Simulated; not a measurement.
# TiGe6Mo2: properties of a relaxed candidate

This session takes a relaxed cell of TiGe6Mo2 and sets out to compute bands, density of states and charges, tighten the relaxation, test it by its phonons and repeat the electronic structure at other levels of theory.

Computed with an electronic-structure code (DFT PBE, scalar-relativistic, plane waves, PAW, unless a step names another level, unless a step's input says otherwise).

## 1. The starting structure

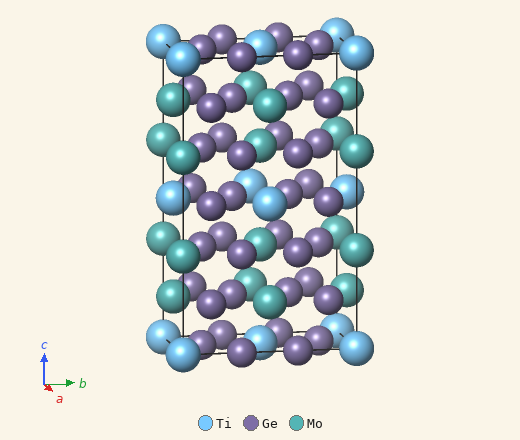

The starting structure, seen slightly off an axis (titanium blue, germanium purple, molybdenum teal). Atoms on the faces are drawn again on the opposite ones. The cell drawn here is the conventional one.

Coordinates:

```cif
data_structure
_symmetry_space_group_name_H-M 'P 1'
_symmetry_Int_Tables_number 1
_cell_length_a 8.2342
_cell_length_b 7.4817
_cell_length_c 4.8056
_cell_angle_alpha 80.985
_cell_angle_beta 63.817
_cell_angle_gamma 35.198
_cell_volume 140.74
loop_
_atom_site_label
_atom_site_type_symbol
_atom_site_fract_x
_atom_site_fract_y
_atom_site_fract_z
_atom_site_occupancy
Ti1 Ti 0.00000 0.00000 0.00000 1
Ge1 Ge 0.66222 0.33778 0.66222 1
Ge2 Ge 0.99478 0.67041 0.32959 1
Ge3 Ge 0.32959 0.00522 0.99478 1
Ge4 Ge 0.33778 0.66222 0.33778 1
Ge5 Ge 0.67041 0.99478 0.00522 1
Ge6 Ge 0.00522 0.32960 0.67041 1
Mo1 Mo 0.33273 0.33273 0.66727 1
Mo2 Mo 0.66727 0.66727 0.33273 1
```

The cell was relaxed beforehand at this level, from a generated guess; it needn't be the stable form of this composition. At a tolerance of 0.05 Å it has space group Fmmm (No. 69); it has 15.64 Å³/atom, an uncorrected energy of -0.20 eV/atom over the elements.

## 2. Bands, states and charges

input.yaml reads:

```yaml
crystal:
  lattice:
    - [0.0, 4.1785331, 7.0951981]
    - [2.373548, 0.0, 7.0951981]
    - [2.373548, 4.1785331, 0.0]
  atoms:
    - { symbol: Ti, position: [0.0, 0.0, 0.0] }
    - { symbol: Ge, position: [0.662223, 0.337777, 0.662223] }
    - { symbol: Ge, position: [0.994783, 0.670405, 0.329595] }
    - { symbol: Ge, position: [0.329595, 0.005217, 0.994783] }
    - { symbol: Ge, position: [0.337777, 0.662223, 0.337777] }
    - { symbol: Ge, position: [0.670405, 0.994783, 0.005217] }
    - { symbol: Ge, position: [0.005217, 0.329595, 0.670405] }
    - { symbol: Mo, position: [0.332726, 0.332726, 0.667274] }
    - { symbol: Mo, position: [0.667274, 0.667274, 0.332726] }
basis:
  ecutwfc: 420
kpoints:
  mp_grid: { grid: [10, 10, 10] }
  band_path:
    path:
      - [[0.0, 0.0, 0.0], [0.5, 0.0, 0.5], [1.0, 0.5, 0.5], [0.5, 0.5, 0.0], [0.0, 0.0, 0.0], [0.0, 0.35864297, 0.35864297]]
      - [[1.0, 0.64135703, 0.64135703], [1.0, 0.5, 0.5]]
      - [[0.5, 0.0, 0.5], [0.5, 0.19731178, 0.69731178]]
      - [[0.5, 0.80268822, 0.30268822], [0.5, 0.5, 0.0]]
    npoints: 14
hamiltonian:
  xc: pbe
scf:
  occupations: { method: gaussian, width: 0.1 }
  n_extra_bands: 22
output:
  forces: true
  stress: true
  eigenvalues: true
  populations: true
  dos: { projected: true, de: 0.02, nscf_kmesh: { grid: [12, 12, 12] } }
  bader: true
  write_density: true
  write_potential: true
  elf: true
  volumetric_format: npy
```

Command:

```bash
> dft run input.yaml --threads 4 --pin off --max-ram 8192MiB --backend cpu --events-out ev --progress --plain --runs-dir out
```

Log:

```text
Warning: RAYON_NUM_THREADS=4 ignored (pool sized by the plan → 4); use --threads N
scf.n_extra_bands = 22 over 62 filled bands (N_el = 124.0): the run solves 84 bands
Engine: dft, aarch64-unknown-linux-gnu
Pseudopotentials: kind: paw
Pseudopotential: Ti, paw, valence charge 12, recommended cutoff 420 eV (normal), Ti.paw
Pseudopotential: Ge, paw, valence charge 14, recommended cutoff 420 eV (normal), Ge.paw
Pseudopotential: Mo, paw, valence charge 14, recommended cutoff 420 eV (normal), Mo.paw
Functional definition: PBE
  parameter kappa = 0.804
  parameter beta = 0.06672455060314922
  exchange = pbe_x(kappa = kappa, mu = beta*pi^2/3)
  correlation = pbe_c(beta = beta)
Crystal: 9 atoms, lattice volume = 140.740 Å³
Basis set: ecut = 420 eV, 2717 PW (Γ), exchange–correlation on 120×108×72 points (8 copies of the dense FFT grid, shifted against one another)
Bands: 84, of which v1, the nominal top of the filled ones, is band 62 counted from 1 (61 counted from 0)
Symmetry: 8 space group operations
Space group: Fmmm (ITA 69), of the structure as read, at distance tolerance 5.2e-5 Å
k-points: 171 of 1000
Non-local potential: Ti, projectors of the file, l = 0: 3, l = 1: 2, l = 2: 3, l = 3: 1
Non-local potential: Ge, projectors of the file, l = 0: 2, l = 1: 2, l = 2: 3, l = 3: 1
Non-local potential: Mo, projectors of the file, l = 0: 3, l = 1: 2, l = 2: 2, l = 3: 1
PAW form: soft (Blöchl's): semilocal exchange-correlation on the pseudo side does not see the compensation charge
PAW one-centre angular grid: Ti, 590 points (default); XC on 64 Gauss nodes
PAW one-centre angular grid: Ge, 590 points (default); XC on 64 Gauss nodes
PAW one-centre angular grid: Mo, 590 points (default); XC on 64 Gauss nodes
Initial density: superposition of atomic densities (neutral atoms: chi_scale 0, normalization atom), corrected by the library's trained network
Initial wavefunctions: pseudopotential atomic-orbital guess
Functional: x = pbe(κ = 0.804, μ = 0.2195149727645171), c = pbe(β = 0.06672455060314922)
SCF iter   1: F=—  HF=-38183.428203 eV  |F-HF|=—  |Δ(HF+E_count)|=         —  Δρ=6.66e-3  dr2=5.02e-2  ethr=1.77e-3  ⟨swp⟩=5.0  Hψ=48062  notcnv=0  defer=730
preconditioner: auto → Kerker (q_TF=auto, 2.671 Å⁻¹)  [metal: Δε(μ)=0.003 eV  Ē_g=20.679 eV  σ=0.100 eV  W_gap=0.02  n_scr=42 (ndim 8)  ℏωp=31.3 eV  f_vac=0.000  D(μ)=3.57/eV (n_scr^D=26)]
SCF iter   2: F=—  HF=-38183.425497 eV  |F-HF|=—  |Δ(HF+E_count)|=   2.71e-3  Δρ=3.79e-3  dr2=1.78e-2  ethr=4.05e-5  ⟨swp⟩=1.8  Hψ=17313  notcnv=0  defer=831
SCF iter   3: F=—  HF=-38183.423006 eV  |F-HF|=—  |Δ(HF+E_count)|=   2.49e-3  Δρ=5.10e-4  dr2=6.69e-4  ethr=1.44e-5  ⟨swp⟩=2.0  Hψ=15045  notcnv=0  defer=831
SCF iter   4: F=—  HF=-38183.422918 eV  |F-HF|=—  |Δ(HF+E_count)|=   8.80e-5  Δρ=1.89e-4  dr2=6.87e-5  ethr=5.39e-7  ⟨swp⟩=2.0  Hψ=19035  notcnv=0  defer=831
SCF iter   5: F=—  HF=-38183.422916 eV  |F-HF|=—  |Δ(HF+E_count)|=   2.26e-6  Δρ=8.11e-5  dr2=2.08e-5  ethr=5.54e-8  ⟨swp⟩=2.0  Hψ=19932  notcnv=0  defer=831
SCF iter   6: F=—  HF=-38183.422914 eV  |F-HF|=—  |Δ(HF+E_count)|=   2.36e-6  Δρ=1.71e-5  dr2=1.12e-6  ethr=1.68e-8  ⟨swp⟩=2.0  Hψ=14444  notcnv=0  defer=831
SCF iter   7: F=-38183.422913 eV  HF=-38183.422914 eV  |F-HF|=7.19e-8  |Δ(HF+E_count)|=   1.05e-7  Δρ=4.72e-6  dr2=8.99e-8  ethr=8.06e-11  ⟨swp⟩=10.6  Hψ=93784  notcnv=0
SCF 1 converged in 7 iterations: F = -38183.422913 eV  dr2 = 8.99e-8
NSCF: frozen V_eff on 116 k-points
NSCF: frozen V_eff on 280 k-points
SCF converged after 7 iterations
Free energy (F): -38183.422913 eV
Harris-Foulkes:  -38183.422914 eV  (|F-HF|=7.19e-8)
Internal energy: -38183.404427 eV  (E = F + TS)
E sigma→0 (E₀):  -38183.413670 eV
Entropy (-TS):   -0.018486 eV (-2.054 meV/atom)
Fermi energy:    15.450697 eV
--- Per-component energies (eV) ---
  E_band       = -696.794972
  E_kinetic    = 1830.298174
  E_local      = -14242.813107  (includes V_loc(G=0)·N_el)
  E_nonlocal   = 2804.867809
  E_hartree    = 6110.097851
  E_xc         = -923.507522
  E_vxc        = -975.611846  (∫ρ·V_xc dr)
  E_paw        = -19568.654934  (= ΣΔE_a)
  E_vpaw       = -2333.728619  (= ΣTr[D̂ρ^β])
  E_aug_tail   = 0.002323  (compensation charges beyond the density's cutoff)
  E_ewald      = -14193.695022
  E_smearing   = -0.018486  (= −TS)
  E_closure    = -0.000000  (closes the sum)
  Σ components = -38183.422913   (vs F -38183.422913, Δ=0.00e0)
--- Forces (eV/Å), atoms counted from 1 ---
  atom   1  Ti     0.00000000     0.00000000    -0.00000000
  atom   2  Ge     0.00000000     0.00488316     0.00000000
  atom   3  Ge     0.00000000    -0.00036947     0.00020200
  atom   4  Ge     0.00000000    -0.00036947    -0.00020200
  atom   5  Ge     0.00000000    -0.00488316    -0.00000000
  atom   6  Ge     0.00000000     0.00036947     0.00020200
  atom   7  Ge     0.00000000     0.00036947    -0.00020200
  atom   8  Mo     0.00000000     0.00000000     0.00035141
  atom   9  Mo     0.00000000    -0.00000000    -0.00035141
  max |Σ_I F_I| component: 1.08e-18 eV/Å
--- Stress (GPa, compression-positive) ---
        0.004137      -0.000000      -0.000000
       -0.000000      -0.001464       0.000000
       -0.000000       0.000000       0.001070
  P = ⅓ Tr σ = 0.0012 GPa (0.012 kbar)
--- Band table (eV; the first three rows and the last of 171) ---
  k-point 0: bands = ["-45.3911", "-45.3813", "-41.2167", "-19.5401", "-19.5298", "-19.5169", "-19.5019", "-19.4725", "-19.4618", "-17.5750", "-17.5225", "-17.4647", "-9.0257", "-9.0162", "-8.9847", "-8.9806", "-8.9738", "-8.9730", "-8.9722", "-8.9651", "-8.9650", "-8.9431", "-8.9326", "-8.9310", "-8.9224", "-8.9218", "-8.9210", "-8.9203", "-8.9059", "-8.9027", "-8.9019", "-8.8924", "-8.8872", "-8.8852", "-8.8721", "-8.8667", "-8.8609", "-8.8363", "-8.8329", "-8.8313", "-8.8133", "-8.8096", "2.4744", "5.1434", "5.2306", "9.5343", "9.5471", "10.1377", "10.2929", "10.4747", "10.8087", "10.8511", "11.0106", "13.2478", "13.3593", "13.4799", "13.4809", "13.7862", "13.8271", "13.9034", "14.2959", "14.5982", "16.3591", "18.1754", "18.2542", "18.2726", "18.3934", "18.3959", "18.4870", "18.4980", "18.7353", "18.8473", "18.8851", "19.0448", "19.0500", "19.2410", "19.2487", "19.9421", "19.9805", "20.1066", "20.1168", "20.8980", "22.7468", "23.1128"]
  k-point 1: bands = ["-45.3909", "-45.3815", "-41.2167", "-19.5412", "-19.5314", "-19.5166", "-19.5024", "-19.4713", "-19.4611", "-17.5751", "-17.5225", "-17.4650", "-9.0245", "-9.0148", "-8.9851", "-8.9831", "-8.9780", "-8.9763", "-8.9747", "-8.9684", "-8.9605", "-8.9432", "-8.9362", "-8.9318", "-8.9230", "-8.9199", "-8.9179", "-8.9156", "-8.9061", "-8.9049", "-8.9007", "-8.8920", "-8.8884", "-8.8866", "-8.8717", "-8.8657", "-8.8598", "-8.8341", "-8.8334", "-8.8284", "-8.8140", "-8.8097", "2.5733", "5.0452", "5.4813", "8.7793", "8.9657", "9.8075", "10.3402", "10.7912", "11.2136", "11.2552", "11.6070", "13.1537", "13.3826", "13.4398", "13.5071", "13.6682", "13.9732", "14.0141", "14.2035", "14.4306", "16.1226", "17.5950", "17.6700", "17.7474", "17.9577", "18.1471", "18.4109", "18.6253", "18.7389", "19.0928", "19.1727", "19.2017", "19.3196", "19.4441", "19.5471", "20.0871", "20.4311", "20.5657", "20.6163", "21.6096", "22.7282", "23.0287"]
  k-point 2: bands = ["-45.3901", "-45.3822", "-41.2167", "-19.5437", "-19.5352", "-19.5158", "-19.5036", "-19.4684", "-19.4595", "-17.5753", "-17.5224", "-17.4656", "-9.0212", "-9.0113", "-8.9916", "-8.9907", "-8.9845", "-8.9800", "-8.9785", "-8.9742", "-8.9585", "-8.9443", "-8.9387", "-8.9311", "-8.9256", "-8.9200", "-8.9143", "-8.9100", "-8.9069", "-8.9024", "-8.8984", "-8.8933", "-8.8897", "-8.8865", "-8.8711", "-8.8633", "-8.8572", "-8.8347", "-8.8293", "-8.8217", "-8.8157", "-8.8094", "2.8659", "5.0703", "5.8851", "7.7702", "8.1284", "9.2728", "10.3953", "10.8770", "11.6165", "12.1704", "12.2208", "13.0130", "13.3426", "13.4752", "13.6465", "13.8333", "13.9274", "14.1072", "14.1383", "14.3686", "15.6063", "16.8112", "16.9747", "17.3226", "17.6034", "17.8084", "18.1227", "18.3761", "18.9134", "18.9538", "19.4056", "19.4591", "19.6364", "19.7647", "20.3195", "20.5074", "21.2584", "21.7278", "22.0276", "22.5840", "22.9843", "23.0038"]
  k-point 170: bands = ["-45.3911", "-45.3813", "-41.2167", "-19.5407", "-19.5285", "-19.5163", "-19.5024", "-19.4719", "-19.4630", "-17.5750", "-17.5227", "-17.4648", "-9.0166", "-9.0039", "-8.9857", "-8.9823", "-8.9762", "-8.9754", "-8.9679", "-8.9661", "-8.9649", "-8.9445", "-8.9430", "-8.9335", "-8.9321", "-8.9224", "-8.9217", "-8.9165", "-8.9049", "-8.9013", "-8.8964", "-8.8904", "-8.8870", "-8.8868", "-8.8703", "-8.8700", "-8.8551", "-8.8364", "-8.8331", "-8.8292", "-8.8196", "-8.8129", "3.1352", "3.3331", "6.5394", "9.3889", "10.0469", "10.0659", "10.2098", "10.4658", "10.6155", "10.9565", "12.1473", "12.2282", "12.8154", "13.2375", "13.3927", "14.1328", "14.1378", "14.4325", "14.5305", "14.5834", "14.8075", "16.7193", "17.2483", "17.6356", "17.6876", "18.4569", "18.5142", "18.6285", "18.6663", "19.1388", "19.1536", "19.1814", "19.2214", "19.2771", "19.3022", "19.7700", "21.3986", "22.4453", "22.6246", "22.6803", "23.3958", "24.1585"]
--- Löwdin populations: 9 sites ---
  site symbol       q [e]
     0     Ti     11.4688
     1     Ge     14.1058
     2     Ge     14.0391
     3     Ge     14.0391
     4     Ge     14.1058
     5     Ge     14.0391
     6     Ge     14.0391
     7     Mo     13.8979
     8     Mo     13.8979
  spilling = 0.002962 (of n_electrons = 124.000000)
--- Bader charges: 9 sites ---
  site symbol  charge [e]  shift [e]
     0     Ti      1.1842     0.0058
     1     Ge     -0.3861     0.0016
     2     Ge     -0.2597     0.0007
     3     Ge     -0.2597     0.0007
     4     Ge     -0.3860     0.0016
     5     Ge     -0.2597     0.0007
     6     Ge     -0.2597     0.0007
     7     Mo      0.3133     0.0001
     8     Mo      0.3133     0.0001
  estimated error of the sums over rays = 7.0e-4 e
```

Wall time 2.1 min (4 threads of Arm Neoverse V1, shared host); peak memory 2.3 GiB.

By site:

| atom | Löwdin electrons | Bader charge (e) | Bader volume (Å³) |
| --- | --- | --- | --- |
| Ti1 | 11.47 | +1.18 | 10.7 |
| Ge2 | 14.11 | -0.39 | 16.9 |
| Ge3 | 14.04 | -0.26 | 16.0 |
| Ge4 | 14.04 | -0.26 | 16.0 |
| Ge5 | 14.11 | -0.39 | 16.9 |
| Ge6 | 14.04 | -0.26 | 16.0 |
| Ge7 | 14.04 | -0.26 | 16.0 |
| Mo8 | 13.90 | +0.31 | 16.0 |
| Mo9 | 13.90 | +0.31 | 16.0 |

The Löwdin counts miss 0.37 of the 124 electrons, which the atomic orbitals do not span, so they are no charges.

bands.tsv at the labelled points (eV, zero at the Fermi level; the bands nearest the Fermi level):

| point | band 59 | band 60 | band 61 | band 62 | band 63 | band 64 | band 65 | band 66 |
| --- | --- | --- | --- | --- | --- | --- | --- | --- |
| Γ | -1.62 | -1.55 | -1.16 | -0.85 | 0.91 | 2.73 | 2.80 | 2.82 |
| Y | -1.22 | -0.77 | -0.11 | -0.08 | 0.03 | 0.33 | 1.00 | 1.11 |
| T | -0.88 | -0.51 | -0.01 | 0.10 | 0.21 | 0.29 | 0.64 | 1.06 |
| Z | -1.31 | -1.02 | -0.92 | -0.87 | -0.64 | 1.27 | 1.80 | 2.19 |
| Γ | -1.62 | -1.55 | -1.16 | -0.85 | 0.91 | 2.73 | 2.80 | 2.82 |
| Σ0 | -1.20 | -1.07 | -0.93 | 0.50 | 0.51 | 1.07 | 1.13 | 2.65 |
| U0 | -1.20 | -1.07 | -0.93 | 0.50 | 0.51 | 1.07 | 1.13 | 2.65 |
| T | -0.88 | -0.51 | -0.01 | 0.10 | 0.21 | 0.29 | 0.64 | 1.06 |
| Y | -1.22 | -0.77 | -0.11 | -0.08 | 0.03 | 0.33 | 1.00 | 1.11 |
| C0 | -1.10 | -0.92 | -0.35 | -0.04 | 0.03 | 0.55 | 1.36 | 1.88 |
| A0 | -1.10 | -0.92 | -0.35 | -0.04 | 0.03 | 0.55 | 1.36 | 1.88 |
| Z | -1.31 | -1.02 | -0.92 | -0.87 | -0.64 | 1.27 | 1.80 | 2.19 |

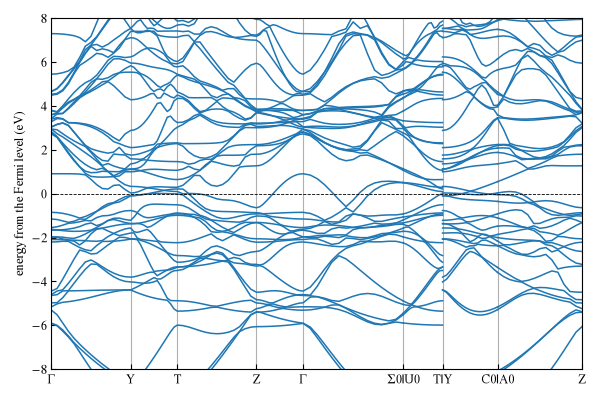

Bands along the path. Deeper bands lie below the window drawn.

States per cell in windows of 1 eV, from dos.tsv and pdos.tsv (zero at the Fermi level):

```
from  to  total  Ti 3d  Ge 4s  Ge 4p  Mo 4d
  -8  -7   1.86   0.07   0.99   0.50   0.25
  -7  -6   1.17   0.05   0.67   0.26   0.17
  -6  -5   1.72   0.05   0.17   1.10   0.26
  -5  -4   3.86   0.13   0.26   2.59   0.70
  -4  -3   3.29   0.14   0.43   1.66   0.87
  -3  -2   5.46   0.27   0.41   2.32   2.21
  -2  -1  10.23   1.13   0.36   3.75   4.69
  -1   0   3.75   1.12   0.15   1.13   1.27
   0   1   3.39   1.05   0.24   0.61   1.43
   1   2   6.00   1.31   0.86   1.17   2.52
   2   3   5.90   2.04   0.62   1.48   1.60
   3   4   6.32   1.14   0.74   2.47   1.24
   4   5   5.20   0.57   0.37   2.66   0.72
   5   6   4.64   0.33   0.21   2.51   0.49
```

A further 93 or so states lie below the table's range.

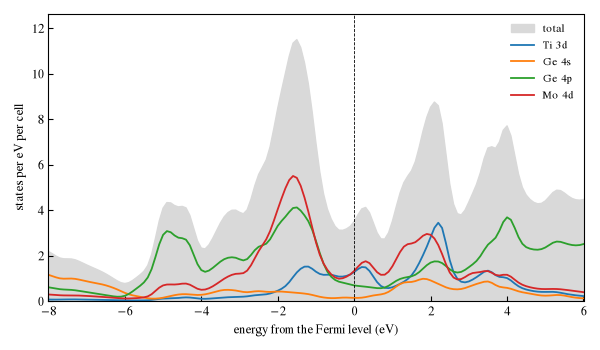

Total and projected density of states, smoothed over about 0.40 eV.

Axes a, b and c in the maps are those of this run's conventional cell (a, b, c = 4.747, 8.357, 14.190 Å).

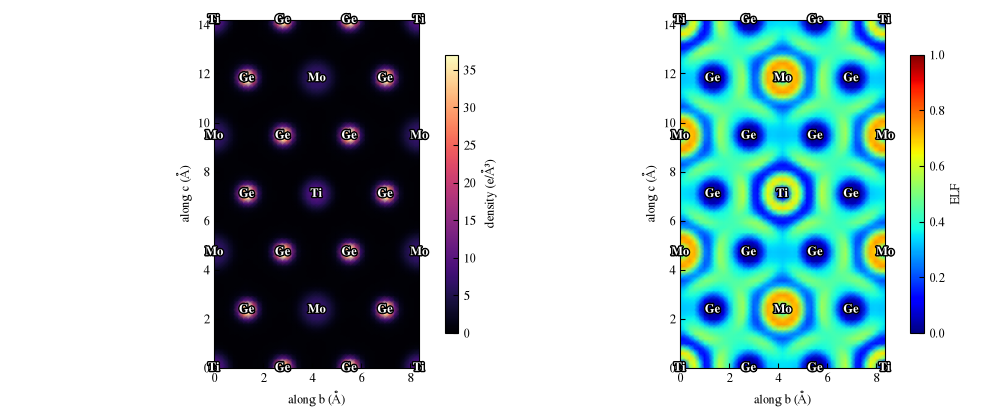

Density (left) and ELF (right) in a lattice plane of the grid's cell (edges 8.36 and 14.19 Å, at 0.000 of the third edge), which holds Ti and Ge and Mo. Only atoms in the plane are labelled; the density scale stops at 37.03 e/Å³. Both are smooth fields of the valence electrons: close to the nuclei they are not physical.

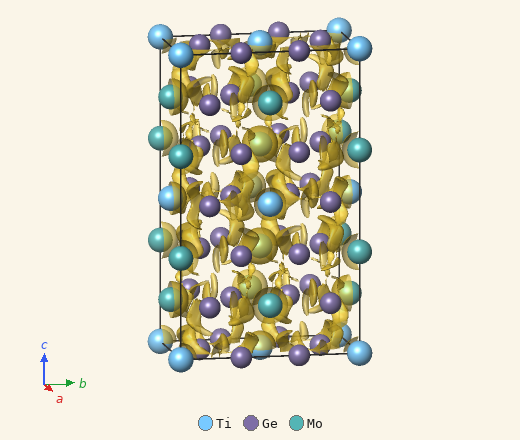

Surface of ELF = 0.49, drawn in one cell.

Maxima of ELF outside the ion cores: 0.58 on the Ge–Ti line, 1.2 Å from Ge; 0.55 beside Ge, off the lines to its neighbours, 1.3 Å from Ge; 0.54 on the Ge–Mo line, 1.2 Å from Ge.

[end of part 1 of 4]
